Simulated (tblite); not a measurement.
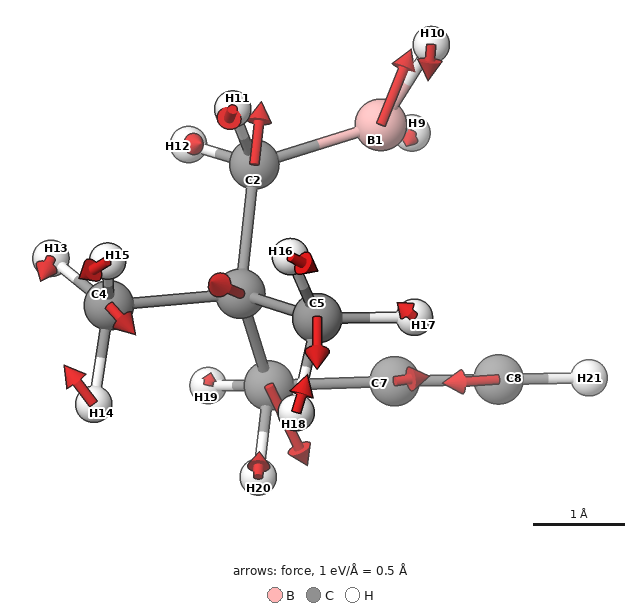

Starting geometry of C$_{7}$H$_{13}$B with the computed forces as red arrows. Style: ball-and-stick. Shown at a tilt.

Level of theory: tblite, GFN2-xTB geometry optimisation, gas phase. 

Is this structure relaxed? If not, where do the atoms go?

It isn't relaxed: the largest force vector, on a C atom, is 2.17 eV/Å. The final displacements have little in common with the starting forces (cosine between the two patterns 0.15). An H atom moves most after the best rigid fit: 1.33 Å. By element the largest moves are H 1.33 Å, C 0.75 Å, B 0.48 Å. Near-neighbour distances that change, for instance: B–C 3.249 → 2.104 Å, B–C 2.902 → 2.328 Å, C–C 1.484 → 1.549 Å, B–C 1.561 → 1.609 Å. Bond angles that change, for instance: C–C–H 179.7° → 164.2°, C–C–C 178.9° → 167.6°, C–C–C 117.0° → 106.4°. Among other motions, groups turn about B–C by about 55°. Over 126 geometry steps the energy falls by 78.3 kJ/mol. Cost: 1.5 s on 1 thread of Arm Neoverse N1, on a shared host.
